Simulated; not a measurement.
# AlNi: a trial structure relaxed

Aim: relax AlNi from this start, FeS type (P4/nmm, No. 129), and see where it ends.

Program: an electronic-structure code. Level of theory: DFT PBE, scalar-relativistic, plane waves, PAW. These are calculated values, not measurements.

### Step 1. The system as given

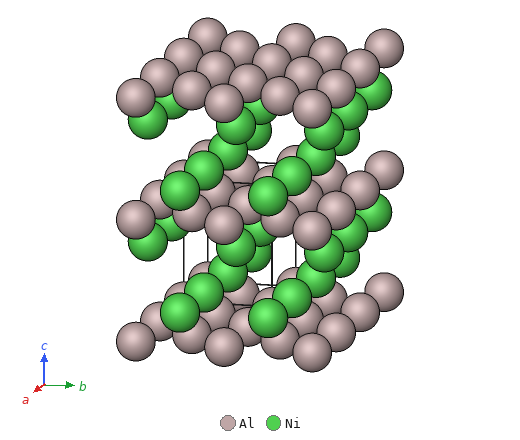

The starting structure, seen slightly off an axis (aluminium light grey, nickel green). 3×2×2 cells are drawn. Atoms on the faces are drawn again on the opposite ones.

Structure file:

```cif
data_structure
_symmetry_space_group_name_H-M 'P 1'
_symmetry_Int_Tables_number 1
_cell_length_a 3.2783
_cell_length_b 3.2783
_cell_length_c 4.4914
_cell_angle_alpha 90.000
_cell_angle_beta 90.000
_cell_angle_gamma 90.000
_cell_volume 48.27
loop_
_atom_site_label
_atom_site_type_symbol
_atom_site_fract_x
_atom_site_fract_y
_atom_site_fract_z
_atom_site_occupancy
Al1 Al 0.00000 0.00000 0.00000 1
Al2 Al 0.50000 0.50000 0.00000 1
Ni1 Ni 0.00000 0.50000 0.26020 1
Ni2 Ni 0.50000 0.00000 0.73980 1
```

### Step 2. A first look at the start

input.yaml reads:

```yaml
crystal:
  lattice:
    - [3.278321928, 0.0, 0.0]
    - [0.0, 3.278321928, 0.0]
    - [0.0, 0.0, 4.4913947459]
  atoms:
    - { symbol: Al, position: [0.0, 0.0, 0.0] }
    - { symbol: Al, position: [0.5, 0.5, 0.0] }
    - { symbol: Ni, position: [0.0, 0.5, 0.2602], spin: 2.0 }
    - { symbol: Ni, position: [0.5, 0.0, 0.7398], spin: 2.0 }
basis:
  ecutwfc: 420
kpoints:
  mp_grid: { grid: [6, 6, 4] }
hamiltonian:
  xc: pbe
scf:
  occupations: { method: gaussian, width: 0.1 }
  lower_state_search: "off"
output:
  forces: true
  stress: true
  eigenvalues: true
  populations: true
magnetization:
  spin_polarized: true
```

Started as:

```bash
> dft run input.yaml --threads 1 --pin off --max-ram 2560MiB --backend cpu --events-out ev --progress --plain --runs-dir out
```

What it wrote (excerpt; [...] marks lines left out):

```text
Warning: RAYON_NUM_THREADS=1 ignored (pool sized by the plan → 1); use --threads N
[...]
Pseudopotentials: kind: paw
Pseudopotential: Al, paw, valence charge 3, recommended cutoff 420 eV (normal), Al.paw
Pseudopotential: Ni, paw, valence charge 18, recommended cutoff 420 eV (normal), Ni.paw
Functional definition: PBE
[...]
Crystal: 4 atoms, lattice volume = 48.271 Å³
Basis set: ecut = 420 eV, 959 PW (Γ), exchange–correlation on 48×48×64 points (8 copies of the dense FFT grid, shifted against one another)
Bands: 28, of which v1, the nominal top of the filled ones, is band 21 counted from 1 (20 counted from 0)
Symmetry: 16 space group operations
Space group: P4/nmm (ITA 129), of the structure as read, at distance tolerance 3.6e-5 Å
Magnetic group: BNS 129.411 (UNI 1071), of the structure as read, at distance tolerance 3.6e-5 Å
k-points: 30 of 144
[...]
WARN: the starting moments were not kept: the SCF closed with an absolute magnetisation of 1.4e-6 μB, where they sum to 4 μB in size (2 sites). That is at most 0.1 of that sum. Measured as dr2_m measures the in/out step, that magnetisation stands 1.6e-13 eV from none, at or under the [...]
Free energy (F): -12748.067799 eV
[...]
E sigma→0 (E₀):  -12748.066897 eV
Entropy (-TS):   -0.001804 eV (-0.451 meV/atom)
Fermi energy:    13.147208 eV
[...]
--- Forces (eV/Å), atoms counted from 1 ---
  atom   1  Al     0.00000000     0.00000000    -0.00000000
  atom   2  Al     0.00000000     0.00000000     0.00000000
  atom   3  Ni     0.00000000     0.00000000    10.77956656
  atom   4  Ni     0.00000000     0.00000000   -10.77956656
[...]
--- Stress (GPa, compression-positive) ---
       97.503102       0.000000       0.000000
        0.000000      97.503102       0.000000
        0.000000       0.000000      65.265985
  P = ⅓ Tr σ = 86.7574 GPa (867.574 kbar)
--- Band table (eV; the first three rows and the last of 60) ---
[...]
--- Löwdin populations: 4 sites ---
  site symbol       q [e]    m [muB]
     0     Al      3.0780    -0.0000
     1     Al      3.0780    -0.0000
     2     Ni     17.7190     0.0000
     3     Ni     17.7190     0.0000
  spilling = 0.009668 (of n_electrons = 42.000000)
```

Run time: 20 s. Hardware: 1 thread of an x86-64 CPU, shared host; peak memory 0.38 GiB.

Site by site:

```
atom  Löwdin electrons
 Al1              3.08
 Al2              3.08
 Ni3             17.72
 Ni4             17.72
```

The Löwdin counts miss 0.41 of the 42 electrons, which the atomic orbitals do not span, so they are no charges.

The probe gives pressure 86.8 GPa, largest force 10.78 eV/Å, gap on this mesh none (metal). With stress or forces this large, a rough relaxation on a coarse mesh goes ahead of the careful one.

[end of part 1 of 3]
